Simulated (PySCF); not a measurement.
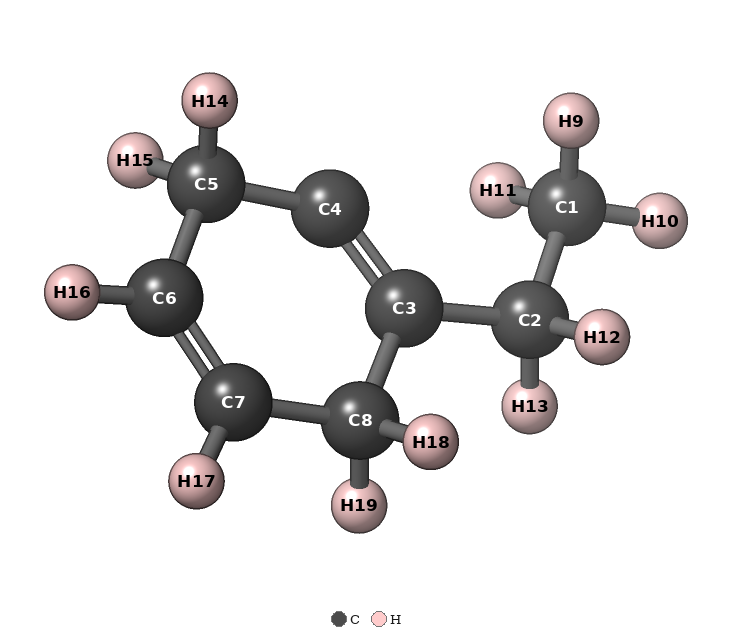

State: neutral, doublet. The computed structure is the end point of a PBE0-D3(BJ)/def2-SVP optimisation. No frequency run is at hand to confirm it as a minimum. Properties computed with UKS B3LYP, IGLO-III on C, pcH-1 on H, non-relativistic (PySCF 2.14.0).

Give the isotropic hyperfine couplings (Fermi-contact term alone) of C1, C2, C3, C4, C5, C6, C7, C8, H9, H10, H11, H12, H13, H14, H15, H16, H17, H18, H19.

| atom | isotope | a_iso (MHz) |
| --- | --- | --- |
| C1 | 13C | 2.3 |
| C2 | 13C | 30.7 |
| C3 | 13C | 2.9 |
| C4 | 13C | 332.1 |
| C5 | 13C | 23.1 |
| C6 | 13C | 44.0 |
| C7 | 13C | −3.6 |
| C8 | 13C | 44.7 |
| H9 | 1H | 2.2 |
| H10 | 1H | 0.9 |
| H11 | 1H | 1.6 |
| H12 | 1H | −10.0 |
| H13 | 1H | −9.4 |
| H14 | 1H | 17.6 |
| H15 | 1H | 19.3 |
| H16 | 1H | 21.8 |
| H17 | 1H | 8.0 |
| H18 | 1H | −5.4 |
| H19 | 1H | −4.1 |

The PySCF run behind this (19 atoms in its input) needed 3.2 min (wall time) on one thread (processor not recorded).
